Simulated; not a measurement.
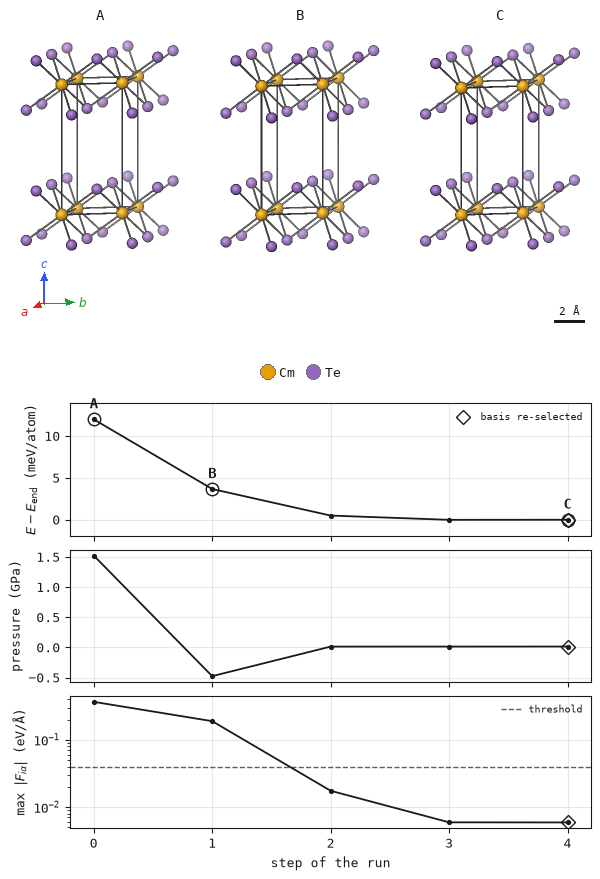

Frames of a relaxation of a crystal of CmTe2 (built on the CdI2 type), marked on the history of the run. The picture is a ball-and-stick view of the cell of the calculation, seen slightly off an axis.

Case: volume 47.076 Å^3/atom.

These are results of DFT PBE+U, scalar-relativistic, plane waves, PAW, not measurements. (plane-wave cutoff 420 eV; k-point mesh 8 × 8 × 4; occupations gaussian; smearing width 0.05 eV; U Cm 4.0 eV; collinear spin; cell relaxed at fixed volume; force threshold 0.04 eV/Å; at most 40 steps)

Describe the path.

The energy falls by 12.0 meV per atom in 3 accepted moves (4 points after the start). The largest force component goes from 0.37 to 0.0059 eV/Å. Pressure: 1.52 GPa at the start and 0.02 GPa at the end. The SCF was repeated once at an unchanged geometry on a basis and grid sized afresh for the cell, which shifted the energy by less than 0.05 meV per atom at most. The largest moves relative to the cell, 0.088 Å, are those of Te atoms. Cm stays in place. The drawn cell changes at constant volume: a = b 4.284 → 4.338 Å (+1.2 %), c 8.885 → 8.668 Å (−2.4 %). Some distances before and after: Cm–Te 3.067 → 3.117 Å. The space group stays P-3m1 (No. 164). The run may lie on a higher electronic state than the lowest, so the end point isn't shown to be the ground-state structure. The run took 62 s on 2 threads of Arm Neoverse V2 (shared host), peak memory 0.69 GiB. From step 0 to 1: Te atoms move most (0.12 Å), energy −8.3 meV per atom. From step 1 to 4: Te atoms move most (0.03 Å), energy −3.7 meV per atom.
